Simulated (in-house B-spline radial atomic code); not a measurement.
# Au³⁺: a test of the convergence tolerance

Aim: see how the result and the number of iterations for Au³⁺ depend on the convergence tolerance.

Method: scalar-relativistic (spin-free one-electron X2C) PBEsol, spherical fractional occupations, Fermi nucleus, basis-set limit. Code: in-house B-spline radial atomic code version 1.

## (1) Starting point

```
element       : gold (Z = 79)
charge        : +3
electrons     : 76
configuration : [Xe] 4f14 5d8
Hamiltonian   : scalar-relativistic (X2C)
nucleus       : Fermi, rms radius 5.437 fm
```

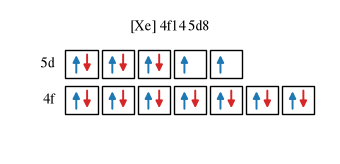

Outer shells as boxes.

The boxes only draw the filling; these runs are spin-restricted and spherical.

A run counts as converged when the orbital gradient is under the tolerance times 79 hartree (or under the basis's noise floor) and the energy moved by less than 1e-8 hartree times the root of its size. Energy differences under 6e-05 hartree are noise.

Settings of the run:

```ini
Z = 79
electrons = 76.0
configuration = [Xe] 4f14 5d8
hamiltonian = x2c
method = pbesol
spin_polarised = False
nucleus = fermi
rms_radius = 5.4371
mass_number = 197
atomic_mass = 196.966570103
speed_of_light = 137.035999084
knot_spacing = 0.22
spline_order = 8
gauss_points = 12
box_radius = 16.22
max_iterations = 70
damping = 0.5
damped_steps = 3
diis_vectors = 10
tolerance = 1e-08
start = Thomas-Fermi
```

The reference is known from an earlier run: -19006.720327 hartree in all. Up to eight levels, counted from the top:

```csv
orbital,occupation,energy (eV),<r> (bohr)
3d,10,-2235.35,0.1677
4s,2,-763.27,0.4072
4p,6,-583.77,0.4327
4d,10,-361.44,0.4587
5s,2,-144.20,0.9250
4f,14,-117.68,0.4986
5p,6,-95.965,1.060
5d,8,-40.607,1.435
```

## (2) Convergence tolerance 0.01

The settings differ from step 1 so:

```diff
@@ -19,3 +19,3 @@
 diis_vectors = 10
-tolerance = 1e-08
+tolerance = 0.01
 start = Thomas-Fermi
```

On the command line:

```sh
> python run_scf.py task.json out
```

One command runs all members of the session, one after another, from task.json.

Main fields of the result record, rounded:

```text
status: converged
scf [iteration, energy, orbital gradient]:
  - [1, -19005.0065705, 0.699]
  - [2, -19006.4457294, 0.0872]
  - [3, -19006.6990315, 0.0213]
  - [4, -19006.7186828, 0.0081]
  - [5, -19006.7199968, 0.00296]
  - [6, -19006.7202861, 0.00125]
  - [7, -19006.7203246, 0.000317]
  - [8, -19006.720327, 3.72e-05]
  - [9, -19006.7203271, 4e-07]
energy [hartree]: {"total": -19006.7203271, "kinetic": 21842.7832656, "nuclear": -47802.7876768, "coulomb": 7316.16517288, "xc": -362.881088812}
orbitals [hartree, bohr; first row names the columns]:
  - ["name", "occ", "eps", "<r>"]
  - ["1s", 2.0, -2957.2988, 0.01603]
  - ["2s", 2.0, -522.8346, 0.070294]
  - ["2p", 6.0, -454.34042, 0.063616]
  - ["3s", 2.0, -124.44966, 0.18338]
  - ["3p", 6.0, -104.46305, 0.18429]
  - ["3d", 10.0, -82.147524, 0.16767]
  - ["4s", 2.0, -28.049803, 0.40723]
  - ["4p", 6.0, -21.453018, 0.4327]
  - ["4d", 10.0, -13.282757, 0.45868]
  - ["5s", 2.0, -5.2992364, 0.92497]
  - ["5p", 6.0, -3.5266644, 1.0603]
  - ["4f", 14.0, -4.3246087, 0.49856]
  - ["5d", 8.0, -1.4922652, 1.4348]
sum_r [bohr^k]: {"-1": 628.5096, "1": 38.37044, "2": 37.56755}
energy_minus_base [hartree]: -4.00177669e-11
```

Wall time 0.17 s (1 thread, shared host).

energy_minus_base is the energy less that of the reference run.

## (3) Convergence tolerance 0.001

The settings differ from step 2 so:

```diff
@@ -19,3 +19,3 @@
 diis_vectors = 10
-tolerance = 0.01
+tolerance = 0.001
 start = Thomas-Fermi
```

Main fields:

```text
status: converged
scf [iteration, energy, orbital gradient]:
  - [1, -19005.0065705, 0.699]
  - [2, -19006.4457294, 0.0872]
  - [3, -19006.6990315, 0.0213]
  - [4, -19006.7186828, 0.0081]
  - [5, -19006.7199968, 0.00296]
  - [6, -19006.7202861, 0.00125]
  - [7, -19006.7203246, 0.000317]
  - [8, -19006.720327, 3.72e-05]
  - [9, -19006.7203271, 4e-07]
energy [hartree]: {"total": -19006.7203271, "kinetic": 21842.7832656, "nuclear": -47802.7876768, "coulomb": 7316.16517288, "xc": -362.881088812}
orbitals [hartree, bohr; first row names the columns]:
  - ["name", "occ", "eps", "<r>"]
  - ["1s", 2.0, -2957.2988, 0.01603]
  - ["2s", 2.0, -522.8346, 0.070294]
  - ["2p", 6.0, -454.34042, 0.063616]
  - ["3s", 2.0, -124.44966, 0.18338]
  - ["3p", 6.0, -104.46305, 0.18429]
  - ["3d", 10.0, -82.147524, 0.16767]
  - ["4s", 2.0, -28.049803, 0.40723]
  - ["4p", 6.0, -21.453018, 0.4327]
  - ["4d", 10.0, -13.282757, 0.45868]
  - ["5s", 2.0, -5.2992364, 0.92497]
  - ["5p", 6.0, -3.5266644, 1.0603]
  - ["4f", 14.0, -4.3246087, 0.49856]
  - ["5d", 8.0, -1.4922652, 1.4348]
sum_r [bohr^k]: {"-1": 628.5096, "1": 38.37044, "2": 37.56755}
energy_minus_base [hartree]: -4.00177669e-11
```

Wall time 0.17 s (1 thread, shared host).

## (4) Convergence tolerance 0.0001

The settings differ from step 3 so:

```diff
@@ -19,3 +19,3 @@
 diis_vectors = 10
-tolerance = 0.001
+tolerance = 0.0001
 start = Thomas-Fermi
```

Main fields:

```text
status: converged
scf [iteration, energy, orbital gradient]:
  - [1, -19005.0065705, 0.699]
  - [2, -19006.4457294, 0.0872]
  - [3, -19006.6990315, 0.0213]
  - [4, -19006.7186828, 0.0081]
  - [5, -19006.7199968, 0.00296]
  - [6, -19006.7202861, 0.00125]
  - [7, -19006.7203246, 0.000317]
  - [8, -19006.720327, 3.72e-05]
  - [9, -19006.7203271, 4e-07]
energy [hartree]: {"total": -19006.7203271, "kinetic": 21842.7832656, "nuclear": -47802.7876768, "coulomb": 7316.16517288, "xc": -362.881088812}
orbitals [hartree, bohr; first row names the columns]:
  - ["name", "occ", "eps", "<r>"]
  - ["1s", 2.0, -2957.2988, 0.01603]
  - ["2s", 2.0, -522.8346, 0.070294]
  - ["2p", 6.0, -454.34042, 0.063616]
  - ["3s", 2.0, -124.44966, 0.18338]
  - ["3p", 6.0, -104.46305, 0.18429]
  - ["3d", 10.0, -82.147524, 0.16767]
  - ["4s", 2.0, -28.049803, 0.40723]
  - ["4p", 6.0, -21.453018, 0.4327]
  - ["4d", 10.0, -13.282757, 0.45868]
  - ["5s", 2.0, -5.2992364, 0.92497]
  - ["5p", 6.0, -3.5266644, 1.0603]
  - ["4f", 14.0, -4.3246087, 0.49856]
  - ["5d", 8.0, -1.4922652, 1.4348]
sum_r [bohr^k]: {"-1": 628.5096, "1": 38.37044, "2": 37.56755}
energy_minus_base [hartree]: -4.00177669e-11
```

It took 0.17 s on 1 thread, shared host.

## (5) Convergence tolerance 1e-05

The settings differ from step 4 so:

```diff
@@ -19,3 +19,3 @@
 diis_vectors = 10
-tolerance = 0.0001
+tolerance = 1e-05
 start = Thomas-Fermi
```

Main fields:

```text
status: converged
scf [iteration, energy, orbital gradient]:
  - [1, -19005.0065705, 0.699]
  - [2, -19006.4457294, 0.0872]
  - [3, -19006.6990315, 0.0213]
  - [4, -19006.7186828, 0.0081]
  - [5, -19006.7199968, 0.00296]
  - [6, -19006.7202861, 0.00125]
  - [7, -19006.7203246, 0.000317]
  - [8, -19006.720327, 3.72e-05]
  - [9, -19006.7203271, 4e-07]
energy [hartree]: {"total": -19006.7203271, "kinetic": 21842.7832656, "nuclear": -47802.7876768, "coulomb": 7316.16517288, "xc": -362.881088812}
orbitals [hartree, bohr; first row names the columns]:
  - ["name", "occ", "eps", "<r>"]
  - ["1s", 2.0, -2957.2988, 0.01603]
  - ["2s", 2.0, -522.8346, 0.070294]
  - ["2p", 6.0, -454.34042, 0.063616]
  - ["3s", 2.0, -124.44966, 0.18338]
  - ["3p", 6.0, -104.46305, 0.18429]
  - ["3d", 10.0, -82.147524, 0.16767]
  - ["4s", 2.0, -28.049803, 0.40723]
  - ["4p", 6.0, -21.453018, 0.4327]
  - ["4d", 10.0, -13.282757, 0.45868]
  - ["5s", 2.0, -5.2992364, 0.92497]
  - ["5p", 6.0, -3.5266644, 1.0603]
  - ["4f", 14.0, -4.3246087, 0.49856]
  - ["5d", 8.0, -1.4922652, 1.4348]
sum_r [bohr^k]: {"-1": 628.5096, "1": 38.37044, "2": 37.56755}
energy_minus_base [hartree]: -4.00177669e-11
```

Run time: 0.17 s. Hardware: 1 thread, shared host.

## (6) Convergence tolerance 1e-06

The settings differ from step 5 so:

```diff
@@ -19,3 +19,3 @@
 diis_vectors = 10
-tolerance = 1e-05
+tolerance = 1e-06
 start = Thomas-Fermi
```

Main fields:

```text
status: converged
scf [iteration, energy, orbital gradient]:
  - [1, -19005.0065705, 0.699]
  - [2, -19006.4457294, 0.0872]
  - [3, -19006.6990315, 0.0213]
  - [4, -19006.7186828, 0.0081]
  - [5, -19006.7199968, 0.00296]
  - [6, -19006.7202861, 0.00125]
  - [7, -19006.7203246, 0.000317]
  - [8, -19006.720327, 3.72e-05]
  - [9, -19006.7203271, 4e-07]
energy [hartree]: {"total": -19006.7203271, "kinetic": 21842.7832656, "nuclear": -47802.7876768, "coulomb": 7316.16517288, "xc": -362.881088812}
orbitals [hartree, bohr; first row names the columns]:
  - ["name", "occ", "eps", "<r>"]
  - ["1s", 2.0, -2957.2988, 0.01603]
  - ["2s", 2.0, -522.8346, 0.070294]
  - ["2p", 6.0, -454.34042, 0.063616]
  - ["3s", 2.0, -124.44966, 0.18338]
  - ["3p", 6.0, -104.46305, 0.18429]
  - ["3d", 10.0, -82.147524, 0.16767]
  - ["4s", 2.0, -28.049803, 0.40723]
  - ["4p", 6.0, -21.453018, 0.4327]
  - ["4d", 10.0, -13.282757, 0.45868]
  - ["5s", 2.0, -5.2992364, 0.92497]
  - ["5p", 6.0, -3.5266644, 1.0603]
  - ["4f", 14.0, -4.3246087, 0.49856]
  - ["5d", 8.0, -1.4922652, 1.4348]
sum_r [bohr^k]: {"-1": 628.5096, "1": 38.37044, "2": 37.56755}
energy_minus_base [hartree]: -4.00177669e-11
```

Wall time 0.17 s (1 thread, shared host).

## (7) Convergence tolerance 1e-10

The settings differ from step 6 so:

```diff
@@ -19,3 +19,3 @@
 diis_vectors = 10
-tolerance = 1e-06
+tolerance = 1e-10
 start = Thomas-Fermi
```

Main fields:

```text
status: converged
scf [iteration, energy, orbital gradient]:
  - [1, -19005.0065705, 0.699]
  - [2, -19006.4457294, 0.0872]
  - [3, -19006.6990315, 0.0213]
  - [4, -19006.7186828, 0.0081]
  - [5, -19006.7199968, 0.00296]
  - [6, -19006.7202861, 0.00125]
  - [7, -19006.7203246, 0.000317]
  - [8, -19006.720327, 3.72e-05]
  - [9, -19006.7203271, 4e-07]
  - [10, -19006.7203271, 3.78e-08]
energy [hartree]: {"total": -19006.7203271, "kinetic": 21842.7833814, "nuclear": -47802.7879293, "coulomb": 7316.16531338, "xc": -362.881092623}
orbitals [hartree, bohr; first row names the columns]:
  - ["name", "occ", "eps", "<r>"]
  - ["1s", 2.0, -2957.2988, 0.01603]
  - ["2s", 2.0, -522.8346, 0.070294]
  - ["2p", 6.0, -454.34041, 0.063616]
  - ["3s", 2.0, -124.44966, 0.18338]
  - ["3p", 6.0, -104.46305, 0.18429]
  - ["3d", 10.0, -82.147521, 0.16767]
  - ["4s", 2.0, -28.049801, 0.40723]
  - ["4p", 6.0, -21.453016, 0.4327]
  - ["4d", 10.0, -13.282755, 0.45868]
  - ["5s", 2.0, -5.2992353, 0.92497]
  - ["5p", 6.0, -3.5266634, 1.0603]
  - ["4f", 14.0, -4.3246069, 0.49856]
  - ["5d", 8.0, -1.4922645, 1.4348]
sum_r [bohr^k]: {"-1": 628.5096, "1": 38.37044, "2": 37.56754}
energy_minus_base [hartree]: -2.91038305e-11
```

Run time: 0.18 s. Hardware: 1 thread, shared host.

## (8) Convergence tolerance 1e-13

The settings differ from step 7 so:

```diff
@@ -19,3 +19,3 @@
 diis_vectors = 10
-tolerance = 1e-10
+tolerance = 1e-13
 start = Thomas-Fermi
```

Main fields:

```text
status: converged
scf [iteration, energy, orbital gradient]:
  - [1, -19005.0065705, 0.699]
  - [2, -19006.4457294, 0.0872]
  - [3, -19006.6990315, 0.0213]
  - [4, -19006.7186828, 0.0081]
  - [5, -19006.7199968, 0.00296]
  - [6, -19006.7202861, 0.00125]
  - [7, -19006.7203246, 0.000317]
  - [8, -19006.720327, 3.72e-05]
  - [9, -19006.7203271, 4e-07]
  - [10, -19006.7203271, 3.78e-08]
energy [hartree]: {"total": -19006.7203271, "kinetic": 21842.7833814, "nuclear": -47802.7879293, "coulomb": 7316.16531338, "xc": -362.881092623}
orbitals [hartree, bohr; first row names the columns]:
  - ["name", "occ", "eps", "<r>"]
  - ["1s", 2.0, -2957.2988, 0.01603]
  - ["2s", 2.0, -522.8346, 0.070294]
  - ["2p", 6.0, -454.34041, 0.063616]
  - ["3s", 2.0, -124.44966, 0.18338]
  - ["3p", 6.0, -104.46305, 0.18429]
  - ["3d", 10.0, -82.147521, 0.16767]
  - ["4s", 2.0, -28.049801, 0.40723]
  - ["4p", 6.0, -21.453016, 0.4327]
  - ["4d", 10.0, -13.282755, 0.45868]
  - ["5s", 2.0, -5.2992353, 0.92497]
  - ["5p", 6.0, -3.5266634, 1.0603]
  - ["4f", 14.0, -4.3246069, 0.49856]
  - ["5d", 8.0, -1.4922645, 1.4348]
sum_r [bohr^k]: {"-1": 628.5096, "1": 38.37044, "2": 37.56754}
energy_minus_base [hartree]: -2.91038305e-11
```

Run time: 0.18 s. Hardware: 1 thread, shared host.

## (9) What each setting did

| run | outcome | iterations | energy less the reference (hartree) |
| --- | --- | --- | --- |
| reference | converged | 9 | 0 |
| convergence tolerance 0.01 | converged | 9 | below noise |
| convergence tolerance 0.001 | converged | 9 | below noise |
| convergence tolerance 0.0001 | converged | 9 | below noise |
| convergence tolerance 1e-05 | converged | 9 | below noise |
| convergence tolerance 1e-06 | converged | 9 | below noise |
| convergence tolerance 1e-10 | converged | 10 | below noise |
| convergence tolerance 1e-13 | converged | 10 | below noise |

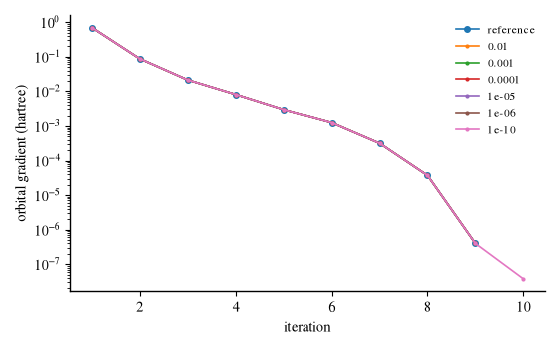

Orbital gradient by iteration, labelled by the convergence tolerance.

What this shows: Of 7 changed inputs, 7 gave the reference energy within 6e-05 hartree. No value tried here spoils the result.
